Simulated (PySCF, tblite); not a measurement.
# C5H6: metal-cation adducts, part 3 of 3

tblite 0.8.0 and PySCF 2.14.0. Atoms count from 0.

## Step 18: Optimising the geometry at PBE0-D3(BJ)/def2-SVP

This step treats C5H6Zn (+2), `C1=CCC=C1.[Zn+2]`.

Job settings and geometry (Å):

```
{"job": {"xc": "PBE0", "basis": "def2-SVP", "d3": "d3bj", "grid": 1, "kind": "geom"}, "charge": 2, "multiplicity": 1}
C     -1.329535     0.501460    -0.167532
C     -0.057933     1.154494     0.125253
C      0.957472     0.042153     0.366378
C      0.209161    -1.159444     0.043172
C     -1.137606    -0.862412    -0.244757
H     -2.257002     1.015710    -0.409363
H      0.243143     1.935463    -0.599214
H      1.397613    -0.011235     1.381166
H      1.866126     0.127035    -0.262033
H      0.652676    -2.151509    -0.017843
H     -1.889552    -1.588812    -0.530199
Zn    -0.363659     2.448899     1.808811
```

Output:

```text
step   0  E = -1971.90761907  max force = 0.015565
step   1  E = -1971.91016928  max force = 0.007724
step   2  E = -1971.91063688  max force = 0.006545
step   3  E = -1971.91063499  max force = 0.006911
step   4  E = -1971.91097068  max force = 0.001680
step   5  E = -1971.91099916  max force = 0.000762
step   6  E = -1971.91101184  max force = 0.000258
optimisation converged
```

It took 46 s on 1 thread of Arm Neoverse V2, shared host.

The steps of the relaxation:

```csv
step,energy from step 0 (eV),largest force component (eV/Å)
0,0.0000,0.8004
1,-0.0694,0.3972
2,-0.0821,0.3366
3,-0.0821,0.3554
4,-0.0912,0.0864
5,-0.0920,0.0392
6,-0.0923,0.0133
```

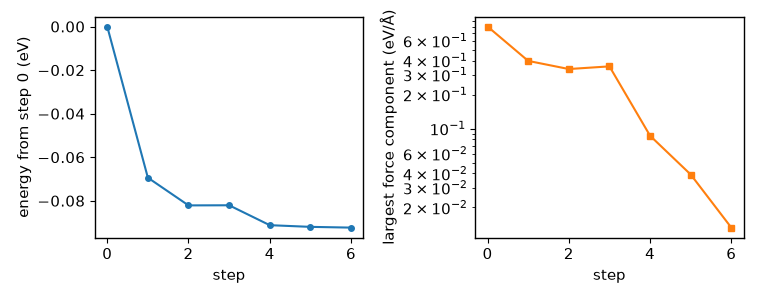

Energy and largest force along the relaxation.

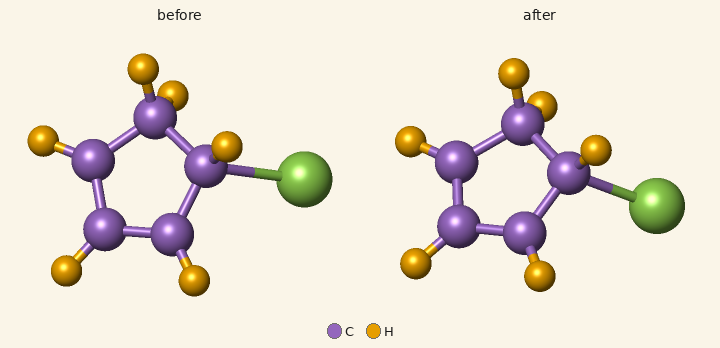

Before and after, at one scale.

Close pairs (by a distance rule), those that changed most:

```csv
bond,before (Å),after (Å),change (Å)
C1–Zn11,2.146,2.041,-0.104
C2–C3,1.452,1.468,+0.016
C3–C4,1.409,1.395,-0.014
C0–C4,1.379,1.391,+0.012
C0–H5,1.088,1.097,+0.010
C3–H9,1.088,1.098,+0.009
C4–H10,1.084,1.093,+0.009
C2–H8,1.108,1.113,+0.005
```

The final coordinates are the input of the step that follows.

```csv
at the end point,value
point group (found at 0.08 Å tolerance),C1
"rotational constants (GHz, main isotopes)","6.317, 1.447, 1.288"
```

## Step 19: Single point (C₅H₆Zn (+2)): B3LYP-D3(BJ)/def2-TZVP

Geometry: PBE0-D3(BJ)/def2-SVP.

Job settings and geometry (Å):

```
{"job": {"kind": "sp", "xc": "B3LYP", "basis": "def2-TZVP", "d3": "d3bj", "grid": 2}, "charge": 2, "multiplicity": 1}
C     -1.233489     0.458127    -0.428933
C     -0.118987     1.181799     0.173397
C      0.903279     0.112444     0.546962
C      0.247965    -1.140434     0.153644
C     -1.009333    -0.915010    -0.407644
H     -2.103105     0.934129    -0.899346
H      0.242065     2.042202    -0.426386
H      1.262198     0.066907     1.595045
H      1.847308     0.239369    -0.028217
H      0.717305    -2.126142     0.269708
H     -1.678011    -1.677634    -0.815134
Zn    -0.792210     2.287453     1.751436
```

Output:

```text
coarse grid: 48176 points
cycle   1  E = -1972.7827042717  dE =  1.123e+00  |g| = 1.025e+00  |ddm| = 3.004e+00
cycle   2  E = -1972.3663181062  dE =  4.164e-01  |g| = 2.184e+00  |ddm| = 3.743e+00
cycle   3  E = -1972.9011095213  dE = -5.348e-01  |g| = 2.315e-01  |ddm| = 2.641e+00
cycle   4  E = -1972.9042481513  dE = -3.139e-03  |g| = 1.672e-01  |ddm| = 4.034e-01
cycle   5  E = -1972.9128269770  dE = -8.579e-03  |g| = 3.722e-02  |ddm| = 2.619e-01
cycle   6  E = -1972.9131229774  dE = -2.960e-04  |g| = 1.617e-02  |ddm| = 3.783e-02
cycle   7  E = -1972.9131885650  dE = -6.559e-05  |g| = 3.804e-03  |ddm| = 1.725e-02
cycle   8  E = -1972.9131914075  dE = -2.843e-06  |g| = 1.640e-03  |ddm| = 4.354e-03
final grid: 101312 points
cycle   9  E = -1972.9131969058  dE =  1.341e-06  |g| = 2.973e-03  |ddm| = 7.199e-03
cycle  10  E = -1972.9131912598  dE =  5.646e-06  |g| = 5.941e-03  |ddm| = 8.618e-03
cycle  11  E = -1972.9131989415  dE = -7.682e-06  |g| = 5.409e-04  |ddm| = 5.767e-03
cycle  12  E = -1972.9131989848  dE = -4.332e-08  |g| = 4.848e-05  |ddm| = 3.867e-04
cycle  13  E = -1972.9131989850  dE = -2.556e-10  |g| = 1.517e-05  |ddm| = 3.446e-05
converged SCF energy = -1972.9131989850
```

It took 15 s on 1 thread of Arm Neoverse V2, shared host; peak memory 0.79 GiB.

## Step 20: Single point (Zn (+2)): B3LYP-D3(BJ)/def2-TZVP

Geometry: atom.

Job settings and geometry (Å):

```
{"job": {"kind": "sp", "xc": "B3LYP", "basis": "def2-TZVP", "d3": "d3bj", "grid": 2}, "charge": 2, "multiplicity": 1}
Zn     0.000000     0.000000     0.000000
```

Output:

```text
coarse grid: 7440 points
cycle   1  E = -1778.3451453868  dE =  6.750e-01  |g| = 9.467e-01  |ddm| = 1.638e+00
cycle   2  E = -1778.2404432809  dE =  1.047e-01  |g| = 1.761e+00  |ddm| = 5.587e-01
cycle   3  E = -1778.4290956019  dE = -1.887e-01  |g| = 1.752e-01  |ddm| = 3.150e-01
cycle   4  E = -1778.4313175478  dE = -2.222e-03  |g| = 6.514e-04  |ddm| = 3.986e-02
cycle   5  E = -1778.4313176186  dE = -7.081e-08  |g| = 2.298e-05  |ddm| = 5.246e-04
final grid: 13040 points
cycle   6  E = -1778.4313132759  dE = -7.276e-12  |g| = 3.899e-05  |ddm| = 1.805e-05
converged SCF energy = -1778.4313132759
```

It took 0.17 s on 1 thread of Arm Neoverse V2, shared host.

## Step 21: Metal-cation adducts: B3LYP-D3(BJ)/def2-TZVP

This step combines the energies above: geometries from PBE0-D3(BJ)/def2-SVP, zero-point and thermal terms from GFN2-xTB.

Job settings and geometry (Å):

```
{"job": {"kind": "mc", "partners": ["Ga+", "Li+", "Zn2+"], "geom": {"xc": "PBE0", "basis": "def2-SVP", "d3": "d3bj", "grid": 1}, "level": {"xc": "B3LYP", "basis": "def2-TZVP", "d3": "d3bj"}}, "charge": 0, "multiplicity": 1}
C     -1.051439     0.747793    -0.206937
C      0.234175     1.158636    -0.159357
C      1.113691    -0.024097     0.093842
C      0.152402    -1.166228     0.183899
C     -1.102406    -0.699209     0.006679
H     -1.923815     1.381582    -0.376879
H      0.598268     2.179423    -0.282215
H      1.706398     0.092004     1.020998
H      1.855006    -0.169575    -0.714609
H      0.444057    -2.201529     0.364938
H     -2.018079    -1.293350     0.018113
```

Output (the driver's rows laid out field by field):

```text
metal-cation adducts, B3LYP-D3(BJ)/def2-TZVP // PBE0-D3(BJ)/def2-SVP

row 1
  formula                 C5H6Ga
  charge                  1
  multiplicity            1
  smiles                  C1=CCC=C1.[Ga+]
  kept                    yes
  pieces                  2
  point_group             Cs
  partner                 Ga+
  start_atom              0
  nearest                 1 C 2.694
  parent_bonds_kept       yes
  electronic              142.38
  enthalpy                145.04
  free_energy             116.14
  partner_charge          0.59

row 2
  formula                 C5H6Li
  charge                  1
  multiplicity            1
  smiles                  C1=CCC=C1.[Li+]
  kept                    yes
  pieces                  1
  point_group             Cs
  partner                 Li+
  start_atom              0
  bound_to                0 C 2.276; 1 C 2.28; 3 C 2.279; 4 C 2.275
  nearest                 4 C 2.275
  parent_bonds_kept       yes
  faults                  thermal_terms_from_another_structure
  electronic              149.07
  enthalpy                151.52
  free_energy             122.68
  partner_charge          0.92

row 3
  formula                 C5H6Zn
  charge                  2
  multiplicity            1
  smiles                  C1=CCC=C1.[Zn+2]
  kept                    yes
  pieces                  1
  point_group             C1
  partner                 Zn2+
  start_atom              0
  bound_to                1 C 2.041
  nearest                 1 C 2.041
  parent_bonds_kept       yes
  electronic              762.08
  enthalpy                773.92
  free_energy             744.49
  partner_charge          1.218
```

Wall time 3 min (1 thread of Arm Neoverse V2, shared host).

Energy given off on binding (kJ/mol, gas phase, 298 K for the thermal columns):

```csv
partner,nearest atom,electronic,enthalpy,free energy
Ga+,"C1, 2.69 Å",142.4,145.0,116.1
Li+,"C4, 2.27 Å",149.1,151.5,122.7
Zn2+,"C1, 2.04 Å",762.1,773.9,744.5
```

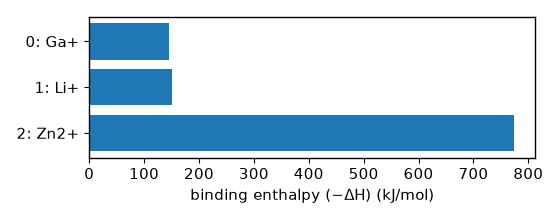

Energy given off on binding, as enthalpies.

The driver flags rows whose values are rough: thermal terms taken from another structure (Li+).

## Step 22: Single point (C5H6): BHandHLYP/cc-pVDZ

Geometry: PBE0-D3(BJ)/def2-SVP.

The job, as its differences from that of step 21:

```diff
@@ -1,2 +1,2 @@
-{"job": {"kind": "mc", "partners": ["Ga+", "Li+", "Zn2+"], "geom": {"xc": "PBE0", "basis": "def2-SVP", "d3": "d3bj", "grid": 1}, "level": {"xc": "B3LYP", "basis": "def2-TZVP", "d3": "d3bj"}}, "charge": 0, "multiplicity": 1}
+{"job": {"kind": "sp", "xc": "BHandHLYP", "basis": "cc-pVDZ", "grid": 2}, "charge": 0, "multiplicity": 1}
 C     -1.051439     0.747793    -0.206937
```

Output:

```text
coarse grid: 9152 points
cycle   1  E = -193.9498975069  dE =  9.114e-01  |g| = 2.803e-01  |ddm| = 6.086e+00
cycle   2  E = -193.9667034301  dE = -1.681e-02  |g| = 1.877e-01  |ddm| = 9.292e-01
cycle   3  E = -193.9759412636  dE = -9.238e-03  |g| = 3.808e-02  |ddm| = 3.868e-01
cycle   4  E = -193.9763338515  dE = -3.926e-04  |g| = 1.326e-02  |ddm| = 8.557e-02
cycle   5  E = -193.9763772220  dE = -4.337e-05  |g| = 3.222e-03  |ddm| = 2.261e-02
cycle   6  E = -193.9763804056  dE = -3.184e-06  |g| = 5.937e-04  |ddm| = 5.788e-03
final grid: 88272 points
cycle   7  E = -193.9874072172  dE = -8.065e-06  |g| = 2.464e-03  |ddm| = 2.643e-02
cycle   8  E = -193.9874076013  dE = -3.840e-07  |g| = 2.250e-03  |ddm| = 8.492e-03
cycle   9  E = -193.9874089123  dE = -1.311e-06  |g| = 1.964e-04  |ddm| = 3.815e-03
cycle  10  E = -193.9874089187  dE = -6.443e-09  |g| = 1.332e-04  |ddm| = 4.694e-04
cycle  11  E = -193.9874089235  dE = -4.758e-09  |g| = 1.020e-05  |ddm| = 2.177e-04
converged SCF energy = -193.9874089235
```

Wall time 2.2 s (1 thread of Arm Neoverse V2, shared host).

## Step 23: Single point (C₅H₆Ga+): BHandHLYP/cc-pVDZ

Geometry: PBE0-D3(BJ)/def2-SVP.

Job settings and geometry (Å):

```
{"job": {"kind": "sp", "xc": "BHandHLYP", "basis": "cc-pVDZ", "grid": 2}, "charge": 1, "multiplicity": 1}
C     -1.098322     0.777523    -0.503652
C      0.177382     1.213938    -0.268623
C      0.995546     0.058297     0.211842
C      0.002960    -1.048357     0.372142
C     -1.206157    -0.622550    -0.107035
H     -1.909846     1.369712    -0.931386
H      0.577246     2.203252    -0.498190
H      1.665121     0.251511     1.075602
H      1.712188    -0.224512    -0.590235
H      0.249038    -2.057668     0.706886
H     -2.109573    -1.229138    -0.196926
Ga    -0.764171     0.761616     2.214797
```

Output:

```text
coarse grid: 48152 points
cycle   1  E = -2118.5427927908  dE =  7.134e-01  |g| = 2.592e-01  |ddm| = 6.164e+00
cycle   2  E = -2118.5656963610  dE = -2.290e-02  |g| = 1.387e-01  |ddm| = 1.636e+00
cycle   3  E = -2118.5705767016  dE = -4.880e-03  |g| = 5.596e-02  |ddm| = 4.321e-01
cycle   4  E = -2118.5713857344  dE = -8.090e-04  |g| = 2.249e-02  |ddm| = 1.289e-01
cycle   5  E = -2118.5715182864  dE = -1.326e-04  |g| = 4.227e-03  |ddm| = 4.390e-02
cycle   6  E = -2118.5715230288  dE = -4.742e-06  |g| = 1.305e-03  |ddm| = 8.716e-03
final grid: 101568 points
cycle   7  E = -2118.5715183530  dE = -8.944e-08  |g| = 1.411e-03  |ddm| = 4.869e-03
cycle   8  E = -2118.5715181826  dE =  1.705e-07  |g| = 1.631e-03  |ddm| = 4.806e-03
cycle   9  E = -2118.5715188831  dE = -7.005e-07  |g| = 1.410e-04  |ddm| = 2.598e-03
cycle  10  E = -2118.5715188890  dE = -5.941e-09  |g| = 2.823e-05  |ddm| = 2.773e-04
converged SCF energy = -2118.5715188890
```

Run time: 5.4 s. Hardware: 1 thread of Arm Neoverse V2, shared host.

## Step 24: Single point (Ga+): BHandHLYP/cc-pVDZ

Geometry: atom.

Job settings and geometry (Å):

```
{"job": {"kind": "sp", "xc": "BHandHLYP", "basis": "cc-pVDZ", "grid": 2}, "charge": 1, "multiplicity": 1}
Ga     0.000000     0.000000     0.000000
```

Output:

```text
coarse grid: 7416 points
cycle   1  E = -1924.5303050754  dE = -3.374e-01  |g| = 1.329e-01  |ddm| = 1.117e+00
cycle   2  E = -1924.5392494812  dE = -8.944e-03  |g| = 4.484e-02  |ddm| = 1.740e+00
cycle   3  E = -1924.5396625320  dE = -4.131e-04  |g| = 2.671e-03  |ddm| = 3.929e-02
cycle   4  E = -1924.5396678399  dE = -5.308e-06  |g| = 2.258e-04  |ddm| = 5.111e-02
final grid: 13296 points
cycle   5  E = -1924.5396605988  dE = -1.402e-08  |g| = 4.879e-05  |ddm| = 2.299e-03
cycle   6  E = -1924.5396605994  dE = -5.464e-10  |g| = 1.487e-05  |ddm| = 7.423e-05
converged SCF energy = -1924.5396605994
```

Wall time 0.12 s (1 thread of Arm Neoverse V2, shared host).

## Step 25: Single point (C₅H₆Li+): BHandHLYP/cc-pVDZ

Geometry: PBE0-D3(BJ)/def2-SVP.

Job settings and geometry (Å):

```
{"job": {"kind": "sp", "xc": "BHandHLYP", "basis": "cc-pVDZ", "grid": 2}, "charge": 1, "multiplicity": 1}
C     -1.117518     0.809319    -0.416786
C      0.160324     1.238025    -0.220359
C      0.989999     0.075602     0.233646
C      0.004972    -1.044679     0.373913
C     -1.213797    -0.607497    -0.048135
H     -1.941271     1.405091    -0.814960
H      0.554572     2.231912    -0.438603
H      1.671336     0.252385     1.091416
H      1.697584    -0.185382    -0.581952
H      0.262912    -2.060831     0.677120
H     -2.118659    -1.212340    -0.134892
Li    -0.668352     0.596364     1.804078
```

Output:

```text
coarse grid: 10224 points
cycle   1  E = -201.2964048342  dE =  1.320e+00  |g| = 2.354e-01  |ddm| = 6.217e+00
cycle   2  E = -201.3150000238  dE = -1.860e-02  |g| = 1.090e-01  |ddm| = 8.974e-01
cycle   3  E = -201.3176078864  dE = -2.608e-03  |g| = 5.376e-02  |ddm| = 2.618e-01
cycle   4  E = -201.3183878767  dE = -7.800e-04  |g| = 1.383e-02  |ddm| = 1.136e-01
cycle   5  E = -201.3184358171  dE = -4.794e-05  |g| = 3.283e-03  |ddm| = 2.438e-02
cycle   6  E = -201.3184391296  dE = -3.313e-06  |g| = 4.588e-04  |ddm| = 6.716e-03
final grid: 99120 points
cycle   7  E = -201.3242426036  dE = -4.644e-05  |g| = 4.134e-03  |ddm| = 5.227e-02
cycle   8  E = -201.3242447229  dE = -2.119e-06  |g| = 3.228e-03  |ddm| = 1.404e-02
cycle   9  E = -201.3242473705  dE = -2.648e-06  |g| = 2.644e-04  |ddm| = 5.473e-03
cycle  10  E = -201.3242473918  dE = -2.137e-08  |g| = 1.223e-04  |ddm| = 7.786e-04
cycle  11  E = -201.3242473963  dE = -4.501e-09  |g| = 2.716e-05  |ddm| = 2.790e-04
converged SCF energy = -201.3242473963
```

Wall time 3.1 s (1 thread of Arm Neoverse V2, shared host).

## Step 26: Single point (Li+): BHandHLYP/cc-pVDZ

Geometry: atom.

Job settings and geometry (Å):

```
{"job": {"kind": "sp", "xc": "BHandHLYP", "basis": "cc-pVDZ", "grid": 2}, "charge": 1, "multiplicity": 1}
Li     0.000000     0.000000     0.000000
```

Output:

```text
coarse grid: 1080 points
cycle   1  E = -7.2813247331  dE =  1.731e-01  |g| = 6.519e-03  |ddm| = 1.035e+00
cycle   2  E = -7.2813342962  dE = -9.563e-06  |g| = 3.507e-04  |ddm| = 1.474e-02
final grid: 10848 points
cycle   3  E = -7.2806453126  dE = -2.292e-08  |g| = 1.740e-05  |ddm| = 6.316e-04
cycle   4  E = -7.2806453127  dE = -6.879e-11  |g| = 9.535e-07  |ddm| = 3.431e-05
converged SCF energy = -7.2806453127
```

It took 0.04 s on 1 thread of Arm Neoverse V2, shared host.

## Step 27: Single point (C₅H₆Zn (+2)): BHandHLYP/cc-pVDZ

Geometry: PBE0-D3(BJ)/def2-SVP.

Job settings and geometry (Å):

```
{"job": {"kind": "sp", "xc": "BHandHLYP", "basis": "cc-pVDZ", "grid": 2}, "charge": 2, "multiplicity": 1}
C     -1.233489     0.458127    -0.428933
C     -0.118987     1.181799     0.173397
C      0.903279     0.112444     0.546962
C      0.247965    -1.140434     0.153644
C     -1.009333    -0.915010    -0.407644
H     -2.103105     0.934129    -0.899346
H      0.242065     2.042202    -0.426386
H      1.262198     0.066907     1.595045
H      1.847308     0.239369    -0.028217
H      0.717305    -2.126142     0.269708
H     -1.678011    -1.677634    -0.815134
Zn    -0.792210     2.287453     1.751436
```

Output:

```text
coarse grid: 48176 points
cycle   1  E = -1972.5957650559  dE =  1.387e+00  |g| = 5.394e-01  |ddm| = 6.300e+00
cycle   2  E = -1972.6143110812  dE = -1.855e-02  |g| = 7.403e-01  |ddm| = 1.615e+00
cycle   3  E = -1972.6641248377  dE = -4.981e-02  |g| = 5.227e-02  |ddm| = 6.546e-01
cycle   4  E = -1972.6647572135  dE = -6.324e-04  |g| = 3.357e-02  |ddm| = 1.944e-01
cycle   5  E = -1972.6650334190  dE = -2.762e-04  |g| = 1.334e-02  |ddm| = 7.033e-02
cycle   6  E = -1972.6650693208  dE = -3.590e-05  |g| = 2.623e-03  |ddm| = 2.614e-02
cycle   7  E = -1972.6650719630  dE = -2.642e-06  |g| = 1.168e-03  |ddm| = 7.021e-03
final grid: 101312 points
cycle   8  E = -1972.6650663596  dE = -1.409e-07  |g| = 1.069e-03  |ddm| = 3.840e-03
cycle   9  E = -1972.6650662090  dE =  1.506e-07  |g| = 1.397e-03  |ddm| = 4.020e-03
cycle  10  E = -1972.6650667169  dE = -5.079e-07  |g| = 1.172e-04  |ddm| = 2.145e-03
cycle  11  E = -1972.6650667207  dE = -3.712e-09  |g| = 5.465e-05  |ddm| = 2.236e-04
converged SCF energy = -1972.6650667207
```

It took 6.5 s on 1 thread of Arm Neoverse V2, shared host.

## Step 28: Single point (Zn (+2)): BHandHLYP/cc-pVDZ

Geometry: atom.

Job settings and geometry (Å):

```
{"job": {"kind": "sp", "xc": "BHandHLYP", "basis": "cc-pVDZ", "grid": 2}, "charge": 2, "multiplicity": 1}
Zn     0.000000     0.000000     0.000000
```

Output:

```text
coarse grid: 7440 points
cycle   1  E = -1778.3832147814  dE =  6.003e-01  |g| = 4.759e-01  |ddm| = 2.522e+00
cycle   2  E = -1778.3758871188  dE =  7.328e-03  |g| = 7.278e-01  |ddm| = 6.692e-01
cycle   3  E = -1778.4104501075  dE = -3.456e-02  |g| = 7.441e-02  |ddm| = 4.832e-01
cycle   4  E = -1778.4108248903  dE = -3.748e-04  |g| = 1.461e-03  |ddm| = 6.206e-02
cycle   5  E = -1778.4108250271  dE = -1.368e-07  |g| = 4.435e-05  |ddm| = 2.222e-03
final grid: 13040 points
cycle   6  E = -1778.4108102115  dE = -1.364e-11  |g| = 4.485e-05  |ddm| = 1.172e-04
converged SCF energy = -1778.4108102115
```

It took 0.17 s on 1 thread of Arm Neoverse V2, shared host.

## Step 29: Metal-cation adducts: BHandHLYP/cc-pVDZ

This step combines the energies above: geometries from PBE0-D3(BJ)/def2-SVP, zero-point and thermal terms from GFN2-xTB.

Job settings and geometry (Å):

```
{"job": {"kind": "mc", "partners": ["Ga+", "Li+", "Zn2+"], "geom": {"xc": "PBE0", "basis": "def2-SVP", "d3": "d3bj", "grid": 1}, "level": {"xc": "BHandHLYP", "basis": "cc-pVDZ"}}, "charge": 0, "multiplicity": 1}
C     -1.051439     0.747793    -0.206937
C      0.234175     1.158636    -0.159357
C      1.113691    -0.024097     0.093842
C      0.152402    -1.166228     0.183899
C     -1.102406    -0.699209     0.006679
H     -1.923815     1.381582    -0.376879
H      0.598268     2.179423    -0.282215
H      1.706398     0.092004     1.020998
H      1.855006    -0.169575    -0.714609
H      0.444057    -2.201529     0.364938
H     -2.018079    -1.293350     0.018113
```

Output (the driver's rows laid out field by field):

```text
metal-cation adducts, BHandHLYP/cc-pVDZ // PBE0-D3(BJ)/def2-SVP

row 1
  formula                 C5H6Ga
  charge                  1
  multiplicity            1
  smiles                  C1=CCC=C1.[Ga+]
  kept                    yes
  pieces                  2
  point_group             Cs
  partner                 Ga+
  start_atom              0
  nearest                 1 C 2.694
  parent_bonds_kept       yes
  electronic              116.7
  enthalpy                119.36
  free_energy             90.46
  partner_charge          0.604

row 2
  formula                 C5H6Li
  charge                  1
  multiplicity            1
  smiles                  C1=CCC=C1.[Li+]
  kept                    yes
  pieces                  1
  point_group             Cs
  partner                 Li+
  start_atom              0
  bound_to                0 C 2.276; 1 C 2.28; 3 C 2.279; 4 C 2.275
  nearest                 4 C 2.275
  parent_bonds_kept       yes
  faults                  thermal_terms_from_another_structure
  electronic              147.54
  enthalpy                149.99
  free_energy             121.15
  partner_charge          0.919

row 3
  formula                 C5H6Zn
  charge                  2
  multiplicity            1
  smiles                  C1=CCC=C1.[Zn+2]
  kept                    yes
  pieces                  1
  point_group             C1
  partner                 Zn2+
  start_atom              0
  bound_to                1 C 2.041
  nearest                 1 C 2.041
  parent_bonds_kept       yes
  electronic              700.61
  enthalpy                712.45
  free_energy             683.02
  partner_charge          1.276
```

Wall time 18 s (1 thread of Arm Neoverse V2, shared host).

Energy given off on binding (kJ/mol, gas phase, 298 K for the thermal columns):

```csv
partner,nearest atom,electronic,enthalpy,free energy
Ga+,"C1, 2.69 Å",116.7,119.4,90.5
Li+,"C4, 2.27 Å",147.5,150.0,121.2
Zn2+,"C1, 2.04 Å",700.6,712.5,683.0
```

The driver flags rows whose values are rough: thermal terms taken from another structure (Li+).

## Step 30: Summary of results

This closing draws on all 3 parts.

| quantity | value |
| --- | --- |
| strongest single infrared mode (GFN2-xTB) | 3137 cm⁻¹, 97 km/mol |
| zero-point energy (GFN2-xTB) | 56.8 kcal/mol |
| point group | C2v |
| rotational constants (main isotopes) | 8.47, 8.26, 4.29 GHz |
| surface potential, least and greatest | -0.73 V and 0.80 V |
| binding enthalpy (−ΔH), Ga+ (B3LYP-D3(BJ)/def2-TZVP) | 145.0 kJ/mol |
| binding enthalpy (−ΔH), Li+ (B3LYP-D3(BJ)/def2-TZVP) | 151.5 kJ/mol |
| binding enthalpy (−ΔH), Zn2+ (B3LYP-D3(BJ)/def2-TZVP) | 773.9 kJ/mol |
| binding enthalpy (−ΔH), Ga+ (BHandHLYP/cc-pVDZ) | 119.4 kJ/mol |
| binding enthalpy (−ΔH), Li+ (BHandHLYP/cc-pVDZ) | 150.0 kJ/mol |

**Reading.** No mode is imaginary among the 27: a minimum at this level. The strongest single mode, at 3137 cm⁻¹, moves mainly H6 and H9. Unscaled tight-binding wavenumbers are off by several per cent, some by more. Its intensities can rank the bands wrongly. Relaxing lowered the energy by 0.045 eV in 2 steps; the close pair that moved most is C4–H10, from 1.075 to 1.092 Å (PBE0/def2-SVP). At B3LYP/def2-TZVP, counted by nearest atom on the grid, the HOMO lies on C1, C3 about 28 % each; C0, C4 about 14 % each, the LUMO on C1, C3 about 21 % each; C0, C4 about 13 % each. Steps that list no spin-orbit terms leave them out, which matters at and beside the heavy atoms. At B3LYP-D3(BJ)/def2-TZVP the binding enthalpy (−ΔH) runs from 145.0 kJ/mol (Ga+) to 773.9 kJ/mol (Zn2+). The driver flags rows whose values are rough: thermal terms taken from another structure (Li+). At BHandHLYP/cc-pVDZ the binding enthalpy (−ΔH) runs from 119.4 kJ/mol (Ga+) to 712.5 kJ/mol (Zn2+).
